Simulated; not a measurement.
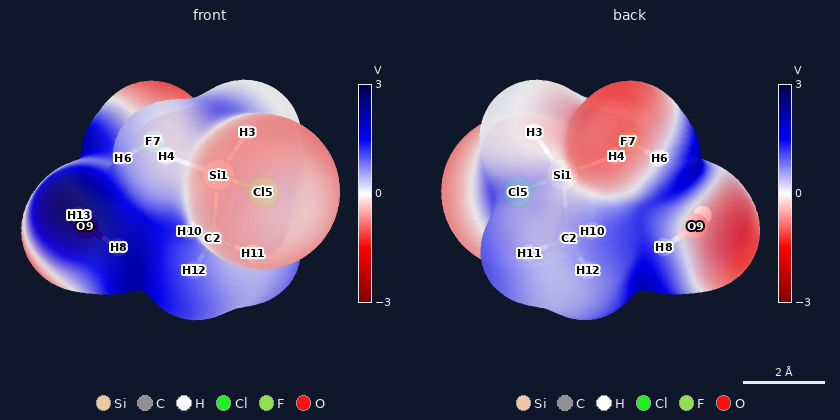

CH5ClSi···HF···H2O. The electrostatic potential painted on the density surface at 0.002 e/bohr³, seen from the front and from behind; red is negative and blue positive.

Not at a stationary point (largest force 1.3 eV/Å).

The calculation used RKS PBE0-D4/def2-SVP.

```yaml
atoms:
  - { symbol: Si, position_ang: [0.1101, 1.4349, -0.0821] }
  - { symbol: C, position_ang: [1.2397, -0.0348, -0.3335] }
  - { symbol: H, position_ang: [-0.3135, 2.0547, -1.3626] }
  - { symbol: H, position_ang: [-1.0648, 1.0909, 0.7669] }
  - { symbol: Cl, position_ang: [1.1798, 2.8675, 0.9860] }
  - { symbol: H, position_ang: [-1.7507, -1.0514, -0.8965] }
  - { symbol: F, position_ang: [-1.6177, -0.4702, -1.5868] }
  - { symbol: H, position_ang: [-0.0327, -1.6215, 0.8897] }
  - { symbol: O, position_ang: [-0.9452, -1.9112, 1.0274] }
  - { symbol: H, position_ang: [0.7084, -0.8090, -0.9067] }
  - { symbol: H, position_ang: [2.1311, 0.2652, -0.9064] }
  - { symbol: H, position_ang: [1.5979, -0.4351, 0.6301] }
  - { symbol: H, position_ang: [-1.2423, -1.3802, 1.7744] }
```

Which sites attract a positive test charge, and which a negative one?

A positive charge is drawn to the negative regions and a negative charge to the positive ones. The most negative region (about −1.2 V) lies over O9, the most positive (about +2.6 V) over H13. O9 is a likely acceptor of a hydrogen bond.

Cost: the PBE0-D4/def2-SVP relaxation behind this (13 atoms in its input) needed 36 s (wall time) on 2 threads of AMD EPYC 9R14 (Zen 4), with a peak memory of 0.3 GiB. Command: `dft run input.yaml --threads 2 --pin off --max-ram 3072MiB --backend cpu --events-out ev --progress --plain --runs-dir out`. The host was shared with other jobs. The program was a development build.
